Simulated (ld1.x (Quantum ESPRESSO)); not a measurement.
# Pseudopotential generation for arsenic: TM, PBE

Do these settings give a usable potential? It is generated, then checked for transferability, scattering, ghosts and hardness.

Program: ld1.x (Quantum ESPRESSO) 7.5. Reference atom: PBE, scalar-relativistic, spherical and spin-unpolarised. All values are calculated.

## Step 1: The design

Typed settings, in words:

* element: arsenic (As, Z = 33)
* type: norm-conserving Troullier–Martins (Kleinman–Bylander form)
* frozen core: [Ar] 3d10
* valence charge: 5
* reference configuration: 4s2 4p3
* partial waves: 4p (bound): rc 2.10 bohr; 4s (bound): rc 1.15 bohr
* local potential: the s channel
* core correction: a·sin(br)/r model core inside 1.05 bohr

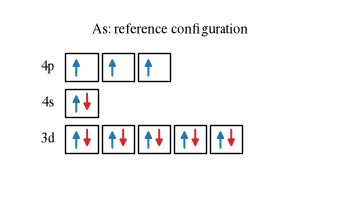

The outer shells as boxes. The arrows follow Hund's rule for the drawing; the calculation itself is spin-unpolarised.

An earlier all-electron run gives the scale for the radii.

All-electron outer shells of the reference configuration (PBE, scalar-relativistic, ld1.x):

```csv
shell,level (eV),outermost node (bohr),outermost maximum (bohr)
3p,-133.68,0.22,0.52
3d,-40.65,–,0.47
4s,-14.49,0.73,1.61
4p,-5.19,0.78,2.00
```

## Step 2: Generating the potential

As.in reads:

```
 &input
   title='As', zed=33., rel=1, dft='PBE', iswitch=3,
   config='[Ar] 3d10 4s2 4p3',
   nld=2, rlderiv=2.30, eminld=-3.0, emaxld=5.0, deld=0.02
 /
 &inputp
   pseudotype=2, tm=.true., lloc=0,
   nlcc=.true., rcore=1.05,
   file_pseudopw='As.UPF', file_wfcaegen='ae.wfc', file_wfcncgen='nc.wfc', file_beta='beta', file_chi='chi'
 /
2
4P  2  1   3.00   0.00  2.10  2.10  0.0
4S  1  0   2.00   0.00  1.15  1.15  0.0
 &test
   configts(1)='4s2 4p3'
 /
```

Command:

```console
ld1.x < As.in > As.out
```

What the program wrote to As.out (without the banner and most projector matrices):

```text
     Program LD1 v.7.5
     --------------------------- All-electron run ----------------------------

     As
     scalar relativistic calculation

     atomic number is 33.00
     dft =PBE   lsd =0 sic =0 latt =0  beta=0.20 tr2=1.0E-14
     Exchange-correlation= PBE
                           (   1   4   3   4   0   0   0)
     mesh =1209 r(mesh) =  99.83237 a.u. xmin = -7.00 dx = 0.01250
     1 Ry =  13.60569312 eV, c = 137.03599908

     n l     nl                  e(Ry)          e(Ha)          e(eV)
     1 0     1S 1( 2.00)      -861.3695      -430.6848    -11719.5295
     2 0     2S 1( 2.00)      -109.2749       -54.6374     -1486.7602
     2 1     2P 1( 6.00)       -95.8167       -47.9084     -1303.6530
     3 0     3S 1( 2.00)       -13.9872        -6.9936      -190.3057
     3 1     3P 1( 6.00)        -9.8251        -4.9126      -133.6776
     3 2     3D 1(10.00)        -2.9874        -1.4937       -40.6457
     4 0     4S 1( 2.00)        -1.0653        -0.5326       -14.4939
     4 1     4P 1( 3.00)        -0.3818        -0.1909        -5.1949

     final scf error:  5.2E-15 reached in  40 iterations

     Etot =   -4521.616832 Ry,   -2260.808416 Ha,  -61519.731037 eV

     Ekin =    4608.673546 Ry,    2304.336773 Ha,   62704.197967 eV
     Encl =  -10898.739009 Ry,   -5449.369505 Ha, -148284.898385 eV
     Eh   =    1935.664236 Ry,     967.832118 Ha,   26336.053587 eV
     Exc  =    -167.215605 Ry,     -83.607802 Ha,   -2275.084206 eV

     normalization and overlap integrals

     s(1S/1S) =  1.000000  <r> =   0.0455  <r2> =    0.0028  r(max) =   0.0296
     s(2S/2S) =  1.000000  <r> =   0.2028  <r2> =    0.0485  r(max) =   0.1701
     s(2P/2P) =  1.000000  <r> =   0.1772  <r2> =    0.0385  r(max) =   0.1358
     s(3S/3S) =  1.000000  <r> =   0.5983  <r2> =    0.4125  r(max) =   0.5239
     s(3P/3P) =  1.000000  <r> =   0.6172  <r2> =    0.4477  r(max) =   0.5239
     s(3D/3D) =  1.000000  <r> =   0.6783  <r2> =    0.5823  r(max) =   0.4740
     s(4S/4S) =  1.000000  <r> =   1.9394  <r2> =    4.3371  r(max) =   1.6136
     s(4P/4P) =  1.000000  <r> =   2.5548  <r2> =    7.7624  r(max) =   1.9957

     ------------------------ End of All-electron run ------------------------

     --------------------- Generating NC pseudopotential ---------------------

      Generating local pot.: lloc=0, matching radius rcloc =   1.1500

      Computing core charge for nlcc:

       r > 1.05 : true rho core
       r < 1.05 : rho core = a sin(br)/r    a=  12.84  b=   2.50

      Integrated core pseudo-charge :   7.45

      Wfc   4P  rcut= 2.124  Using Troullier-Martins method

     ------------------- End of pseudopotential generation -------------------

     [... the all-electron block is printed once more ...]


     Computing logarithmic derivative in   2.30427
     Computing logarithmic derivative in   2.30427
     Computing the partial wave expansion
       no projector for channel:   0
     R is outside the sphere for l=    1 j= 0.00

     ---------------------- Testing the pseudopotential ----------------------

     As
     scalar relativistic calculation

     atomic number is 33.00   valence charge is  5.00
     dft =PBE   lsd =0 sic =0 latt =0  beta=0.20 tr2=1.0E-14
     mesh =1209 r(mesh) =  99.83237 xmin = -7.00 dx = 0.01250

     n l     nl             e AE (Ry)        e PS (Ry)    De AE-PS (Ry)
     1 0     4S   1( 2.00)       -1.06528       -1.06526       -0.00002
     2 1     4P   1( 3.00)       -0.38182       -0.38182        0.00000

     eps = 4.1E-15  iter = 14

     Etot =   -4521.616832 Ry,   -2260.808416 Ha,  -61519.731037 eV
     Etotps =   -24.515587 Ry,     -12.257794 Ha,    -333.551560 eV

     Ekin =       4.521063 Ry,       2.260531 Ha,      61.512194 eV
     Encl =     -23.109206 Ry,     -11.554603 Ha,    -314.416771 eV
     Ehrt =       9.847103 Ry,       4.923551 Ha,     133.976655 eV
     Ecxc =     -15.577082 Ry,      -7.788541 Ha,    -211.937000 eV
     (Ecc =     -12.027251 Ry,      -6.013626 Ha,    -163.639088 eV)
     Epseu=      -0.197464 Ry,      -0.098732 Ha,      -2.686638 eV

     ---------------------- End of pseudopotential test ----------------------
```

It took 1.6 s on 1 thread, shared host. (Generation and the later configuration tests together.)

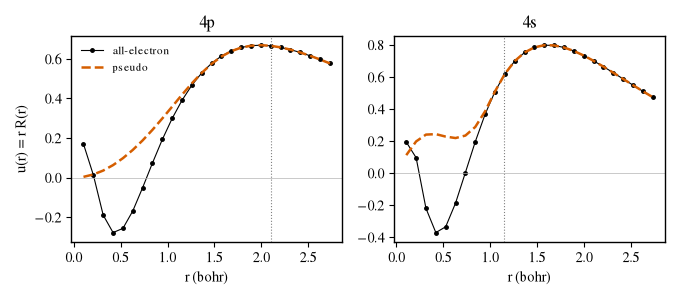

All-electron and pseudo partial waves (4p, 4s), with the matching radii dotted. The curves join 26 sampled radii, too few to resolve the innermost nodes.

## Step 3: Testing the new file in other configurations

As.test.in reads:

```
 &input
   title='As', zed=33., rel=1, dft='PBE', iswitch=2,
   config='[Ar] 3d10 4s2 4p3'
 /
 &test
   file_pseudo='As.UPF', nconf=8,
   configts(1)='4s2 4p3',
   configts(2)='4s2 4p2',
   configts(3)='4s2 4p1',
   configts(4)='4s2 4p0',
   configts(5)='4s2 4p3.3',
   configts(6)='4s0 4p5',
   configts(7)='4s1 4p4',
   configts(8)='4s2 4p2.5'
 /
```

Command:

```console
ld1.x < As.test.in > As.test.out
```

As.test.out, the pseudopotential blocks:

```text
     ---------------------- Testing the pseudopotential ----------------------

     As
     scalar relativistic calculation

     atomic number is 33.00   valence charge is  5.00
     dft =PBE   lsd =0 sic =0 latt =0  beta=0.20 tr2=1.0E-14
     mesh =1209 r(mesh) =  99.83237 xmin = -7.00 dx = 0.01250

     n l     nl             e AE (Ry)        e PS (Ry)    De AE-PS (Ry)
     1 0     4S   1( 2.00)       -1.06528       -1.06526       -0.00002
     2 1     4P   1( 3.00)       -0.38182       -0.38182        0.00000

     eps = 4.0E-15  iter = 14

     Etot =   -4521.616832 Ry,   -2260.808416 Ha,  -61519.731037 eV
     Etotps =   -24.515588 Ry,     -12.257794 Ha,    -333.551560 eV

     Ekin =       4.521063 Ry,       2.260531 Ha,      61.512194 eV
     Encl =     -23.109206 Ry,     -11.554603 Ha,    -314.416771 eV
     Ehrt =       9.847103 Ry,       4.923551 Ha,     133.976655 eV
     Ecxc =     -15.577082 Ry,      -7.788541 Ha,    -211.937000 eV
     (Ecc =     -12.027251 Ry,      -6.013626 Ha,    -163.639088 eV)
     Epseu=      -0.197464 Ry,      -0.098732 Ha,      -2.686638 eV

     ---------------------- End of pseudopotential test ----------------------

     ---------------------- Testing the pseudopotential ----------------------

     As
     scalar relativistic calculation

     atomic number is 33.00   valence charge is  5.00
     dft =PBE   lsd =0 sic =0 latt =0  beta=0.20 tr2=1.0E-14
     mesh =1209 r(mesh) =  99.83237 xmin = -7.00 dx = 0.01250

     n l     nl             e AE (Ry)        e PS (Ry)    De AE-PS (Ry)
     1 0     4S   1( 2.00)       -1.71657       -1.71788        0.00131
     2 1     4P   1( 2.00)       -0.98044       -0.98123        0.00079

     eps = 5.1E-16  iter = 12

     Etot =   -4520.944389 Ry,   -2260.472195 Ha,  -61510.581986 eV
     Etotps =   -23.842719 Ry,     -11.921360 Ha,    -324.396720 eV
     dEtot_ae =       0.672443 Ry
     dEtot_ps =       0.672868 Ry,   Delta E=      -0.000426 Ry

     Ekin =       4.097727 Ry,       2.048864 Ha,      55.752422 eV
     Encl =     -19.638038 Ry,      -9.819019 Ha,    -267.189112 eV
     Ehrt =       6.901140 Ry,       3.450570 Ha,      93.894789 eV
     Ecxc =     -15.061355 Ry,      -7.530678 Ha,    -204.920175 eV
     (Ecc =     -12.027251 Ry,      -6.013626 Ha,    -163.639088 eV)
     Epseu=      -0.142194 Ry,      -0.071097 Ha,      -1.934645 eV

     ---------------------- End of pseudopotential test ----------------------

     ---------------------- Testing the pseudopotential ----------------------

     As
     scalar relativistic calculation

     atomic number is 33.00   valence charge is  5.00
     dft =PBE   lsd =0 sic =0 latt =0  beta=0.20 tr2=1.0E-14
     mesh =1209 r(mesh) =  99.83237 xmin = -7.00 dx = 0.01250

     n l     nl             e AE (Ry)        e PS (Ry)    De AE-PS (Ry)
     1 0     4S   1( 2.00)       -2.45831       -2.46234        0.00403
     2 1     4P   1( 1.00)       -1.66610       -1.66834        0.00224

     eps = 5.9E-16  iter =  9

     Etot =   -4519.627442 Ry,   -2259.813721 Ha,  -61492.664003 eV
     Etotps =   -22.524089 Ry,     -11.262045 Ha,    -306.455848 eV
     dEtot_ae =       1.989390 Ry
     dEtot_ps =       1.991498 Ry,   Delta E=      -0.002108 Ry

     Ekin =       3.383085 Ry,       1.691543 Ha,      46.029216 eV
     Encl =     -15.601588 Ry,      -7.800794 Ha,    -212.270412 eV
     Ehrt =       4.223193 Ry,       2.111597 Ha,      57.459473 eV
     Ecxc =     -14.458113 Ry,      -7.229056 Ha,    -196.712646 eV
     (Ecc =     -12.027251 Ry,      -6.013626 Ha,    -163.639088 eV)
     Epseu=      -0.070667 Ry,      -0.035334 Ha,      -0.961479 eV

     ---------------------- End of pseudopotential test ----------------------

     ---------------------- Testing the pseudopotential ----------------------

     As
     scalar relativistic calculation

     atomic number is 33.00   valence charge is  5.00
     dft =PBE   lsd =0 sic =0 latt =0  beta=0.20 tr2=1.0E-14
     mesh =1209 r(mesh) =  99.83237 xmin = -7.00 dx = 0.01250

     n l     nl             e AE (Ry)        e PS (Ry)    De AE-PS (Ry)
     1 0     4S   1( 2.00)       -3.26556       -3.27311        0.00755  !
     2 1     4P   1( 0.00)       -2.41608       -2.41927        0.00319

     eps = 2.5E-16  iter =  9

     Etot =   -4517.591313 Ry,   -2258.795657 Ha,  -61464.961066 eV
     Etotps =   -20.484819 Ry,     -10.242410 Ha,    -278.710167 eV
     dEtot_ae =       4.025519 Ry
     dEtot_ps =       4.030768 Ry,   Delta E=      -0.005249 Ry

     Ekin =       2.381527 Ry,       1.190764 Ha,      32.402328 eV
     Encl =     -11.128824 Ry,      -5.564412 Ha,    -151.415370 eV
     Ehrt =       2.074464 Ry,       1.037232 Ha,      28.224527 eV
     Ecxc =     -13.811987 Ry,      -6.905993 Ha,    -187.921652 eV
     (Ecc =     -12.027251 Ry,      -6.013626 Ha,    -163.639088 eV)

     ---------------------- End of pseudopotential test ----------------------

     ---------------------- Testing the pseudopotential ----------------------

     As
     scalar relativistic calculation

     atomic number is 33.00   valence charge is  5.00
     dft =PBE   lsd =0 sic =0 latt =0  beta=0.20 tr2=1.0E-14
     mesh =1209 r(mesh) =  99.83237 xmin = -7.00 dx = 0.01250

     n l     nl             e AE (Ry)        e PS (Ry)    De AE-PS (Ry)
     1 0     4S   1( 2.00)       -0.89417       -0.89400       -0.00017
     2 1     4P   1( 3.30)       -0.22500       -0.22492       -0.00008

     eps = 5.9E-15  iter = 16

     Etot =   -4521.707525 Ry,   -2260.853762 Ha,  -61520.964971 eV
     Etotps =   -24.606280 Ry,     -12.303140 Ha,    -334.785491 eV
     dEtot_ae =      -0.090693 Ry
     dEtot_ps =      -0.090692 Ry,   Delta E=      -0.000000 Ry

     Ekin =       4.590436 Ry,       2.295218 Ha,      62.456066 eV
     Encl =     -24.004993 Ry,     -12.002497 Ha,    -326.604572 eV
     Ehrt =      10.722653 Ry,       5.361327 Ha,     145.889130 eV
     Ecxc =     -15.705782 Ry,      -7.852891 Ha,    -213.688045 eV
     (Ecc =     -12.027251 Ry,      -6.013626 Ha,    -163.639088 eV)
     Epseu=      -0.208594 Ry,      -0.104297 Ha,      -2.838070 eV

     ---------------------- End of pseudopotential test ----------------------

     ---------------------- Testing the pseudopotential ----------------------

     As
     scalar relativistic calculation

     atomic number is 33.00   valence charge is  5.00
     dft =PBE   lsd =0 sic =0 latt =0  beta=0.20 tr2=1.0E-14
     mesh =1209 r(mesh) =  99.83237 xmin = -7.00 dx = 0.01250

     n l     nl             e AE (Ry)        e PS (Ry)    De AE-PS (Ry)
     1 0     4S   1( 0.00)       -1.18898       -1.19738        0.00839  !
     2 1     4P   1( 5.00)       -0.47285       -0.47459        0.00174

     eps = 8.4E-15  iter = 12

     Etot =   -4520.216237 Ry,   -2260.108119 Ha,  -61500.674977 eV
     Etotps =   -23.109304 Ry,     -11.554652 Ha,    -314.418099 eV
     dEtot_ae =       1.400595 Ry
     dEtot_ps =       1.406283 Ry,   Delta E=      -0.005689 Ry

     Ekin =       4.988297 Ry,       2.494148 Ha,      67.869232 eV
     Encl =     -21.856865 Ry,     -10.928433 Ha,    -297.377798 eV
     Ehrt =       9.344943 Ry,       4.672472 Ha,     127.144433 eV
     Ecxc =     -15.284037 Ry,      -7.642019 Ha,    -207.949920 eV
     (Ecc =     -12.027251 Ry,      -6.013626 Ha,    -163.639088 eV)
     Epseu=      -0.301642 Ry,      -0.150821 Ha,      -4.104045 eV

     ---------------------- End of pseudopotential test ----------------------

     ---------------------- Testing the pseudopotential ----------------------

     As
     scalar relativistic calculation

     atomic number is 33.00   valence charge is  5.00
     dft =PBE   lsd =0 sic =0 latt =0  beta=0.20 tr2=1.0E-14
     mesh =1209 r(mesh) =  99.83237 xmin = -7.00 dx = 0.01250

     n l     nl             e AE (Ry)        e PS (Ry)    De AE-PS (Ry)
     1 0     4S   1( 1.00)       -1.12970       -1.13278        0.00308
     2 1     4P   1( 4.00)       -0.42908       -0.42963        0.00054

     eps = 1.4E-15  iter = 14

     Etot =   -4520.924689 Ry,   -2260.462344 Ha,  -61510.313946 eV
     Etotps =   -23.822242 Ry,     -11.911121 Ha,    -324.118109 eV
     dEtot_ae =       0.692143 Ry
     dEtot_ps =       0.693346 Ry,   Delta E=      -0.001202 Ry

     Ekin =       4.751330 Ry,       2.375665 Ha,      64.645139 eV
     Encl =     -22.464679 Ry,     -11.232339 Ha,    -305.647522 eV
     Ehrt =       9.575295 Ry,       4.787648 Ha,     130.278530 eV
     Ecxc =     -15.430307 Ry,      -7.715153 Ha,    -209.940020 eV
     (Ecc =     -12.027251 Ry,      -6.013626 Ha,    -163.639088 eV)
     Epseu=      -0.253882 Ry,      -0.126941 Ha,      -3.454236 eV

     ---------------------- End of pseudopotential test ----------------------

     ---------------------- Testing the pseudopotential ----------------------

     As
     scalar relativistic calculation

     atomic number is 33.00   valence charge is  5.00
     dft =PBE   lsd =0 sic =0 latt =0  beta=0.20 tr2=1.0E-14
     mesh =1209 r(mesh) =  99.83237 xmin = -7.00 dx = 0.01250

     n l     nl             e AE (Ry)        e PS (Ry)    De AE-PS (Ry)
     1 0     4S   1( 2.00)       -1.37738       -1.37785        0.00047
     2 1     4P   1( 2.50)       -0.66826       -0.66855        0.00029

     eps = 4.1E-15  iter = 12

     Etot =   -4521.355539 Ry,   -2260.677769 Ha,  -61516.175960 eV
     Etotps =   -24.254189 Ry,     -12.127094 Ha,    -329.995046 eV
     dEtot_ae =       0.261293 Ry
     dEtot_ps =       0.261399 Ry,   Delta E=      -0.000106 Ry

     Ekin =       4.346134 Ry,       2.173067 Ha,      59.132164 eV
     Encl =     -21.456224 Ry,     -10.728112 Ha,    -291.926802 eV
     Ehrt =       8.362201 Ry,       4.181100 Ha,     113.773540 eV
     Ecxc =     -15.333440 Ry,      -7.666720 Ha,    -208.622080 eV
     (Ecc =     -12.027251 Ry,      -6.013626 Ha,    -163.639088 eV)
     Epseu=      -0.172859 Ry,      -0.086430 Ha,      -2.351867 eV

     ---------------------- End of pseudopotential test ----------------------
```

Energies count from the reference configuration 4s2 4p3; the error is all-electron less pseudo. The frozen-core shift comes from a second all-electron run, not shown, with the core orbitals held at their reference shape; it is that run's ΔE less the relaxed one.

| valence configuration | charge | ΔE all-electron (eV) | error AE − PS (meV) | frozen-core shift (meV) |
| --- | --- | --- | --- | --- |
| 4s2 4p2 | +1 | 9.149 | -5.8 | +4.8 |
| 4s2 4p1 | +2 | 27.067 | -29 | +36 |
| 4s2 4p0 | +3 | 54.770 | -71 | +144 |
| 4s2 4p3.3 | -0.3 | -1.234 | 0.0 | 0.0 |
| 4s0 4p5 | 0 | 19.056 | -77 | +32 |
| 4s1 4p4 | 0 | 9.417 | -16 | +8.2 |
| 4s2 4p2.5 | +0.5 | 3.555 | -1.4 | +1.0 |

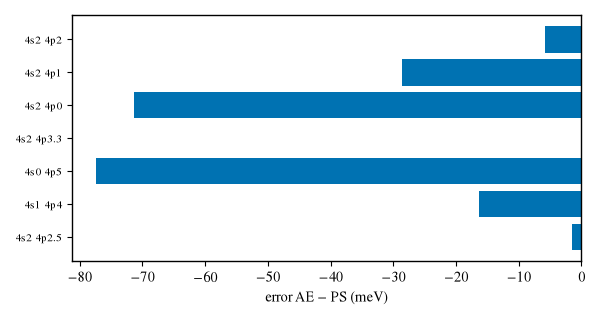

Error of the potential in each test configuration.

## Step 4: Logarithmic derivatives

Taken from the files of the generation run. The phase is arctan(r·u′/u) with u = r·R, unwrapped, with energies in Ry. A pole is an energy at which the radial function vanishes at the test radius. The pseudo phase is shifted by a multiple of π to meet the all-electron one at the reference energy. Levels narrower than the energy grid can be missing from the poles. The last column is the largest difference on the grid between −1 and +1 Ry.

| channel | radius (bohr) | reference (Ry) | poles AE | poles PS | window around the reference with phases within 0.05 rad (Ry) | largest difference near zero (rad) |
| --- | --- | --- | --- | --- | --- | --- |
| s | 2.30 | -1.07 | 0.27 | 0.21, 3.29 | below 1.3 | 0.023 |
| p | 2.30 | -0.38 | 1.61 | 1.70 | below 3.7 | 0.006 |

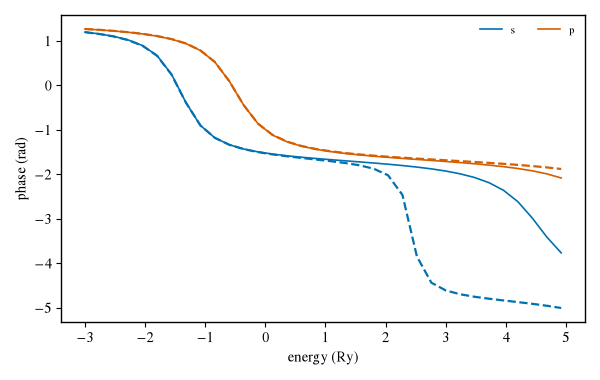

All-electron (solid) and pseudo (dashed) phases against energy.

## Step 5: Cutoff and ghost test in a Bessel basis

A separate test, outside the generator: the pseudo-atom's Hamiltonian at the reference potential is diagonalised in spherical Bessel functions j_l(qr) that vanish at 20 bohr, with q² up to the cutoff.

All-electron valence levels (Ry): 4p -0.3818, 4s -1.0653. The lowest levels of each channel (Ry) by cutoff; the last column sums, over occupied levels, occupation times the distance from the level at 400 Ry. A positive value at high cutoff is not a bound level.

```csv
cutoff (Ry),p #1,p #2,s #1,d #1,f #1,Σ f·Δε (mRy)
8,-0.3821,0.0255,-0.8579,0.0600,0.1127,415.3
21,-0.6477,-0.3806,-0.9345,0.0600,0.1127,265.1
50,-4.2493,-0.3818,-1.0482,0.0599,0.1127,34.0
70,-8.3691,-0.3818,-1.0618,0.0599,0.1127,6.9
90,-9.2352,-0.3818,-1.0623,0.0599,0.1127,5.9
180,-10.0195,-0.3818,-1.0645,0.0598,0.1127,1.5
260,-10.2051,-0.3818,-1.0650,0.0598,0.1127,0.5
350,-10.2633,-0.3818,-1.0652,0.0598,0.1127,0.1
400,-10.2663,-0.3818,-1.0652,0.0598,0.1127,0.0
```

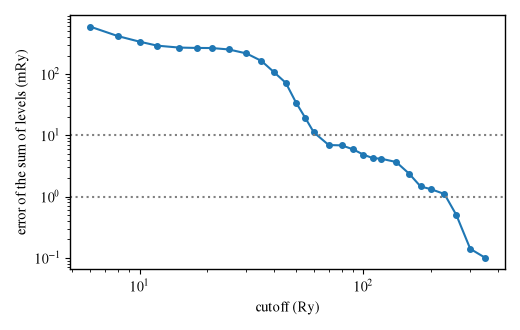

Occupation-weighted error of the valence levels against the cutoff; the dotted lines mark 10 and 1 mRy.

The sum stays within 10 mRy from 70 Ry and within 1 mRy from 260 Ry. The sum leaves out empty levels, which can need more. Ghost test: ghost state, bound below the all-electron valence or empty levels of the same l: p at -139.7 eV.

## Step 6: What came out

| quantity | value |
| --- | --- |
| cutoffs for 10 and 1 mRy, occupied levels | 70 Ry and 260 Ry |
| bound ghosts | p at -139.68 eV |
| largest test error (AE − PS) | -77 meV, for 4s0 4p5 |
| largest phase difference near zero energy, channels read | 0.023 rad |

**Reading.** A bound ghost (p) makes it unfit for use: electrons can fall into a state that the atom doesn't have. Close by lies the frozen 3p level (-133.7 eV). By total energies transferability is fair: the largest error is 77 meV on 19.1 eV, for 4s0 4p5. The potential is of middling hardness: the looser tolerance needs 70 Ry. The tighter tolerance needs 260 Ry, and converged work needs a cutoff nearer that. The slowest occupied level is 4s: taken alone it needs 180 Ry to come within 1 mRy, against 25 Ry for 4p. Near zero energy the phases of the channels with partial waves agree within 0.023 rad. These are tests on the free atom; a crystal test is still owed.
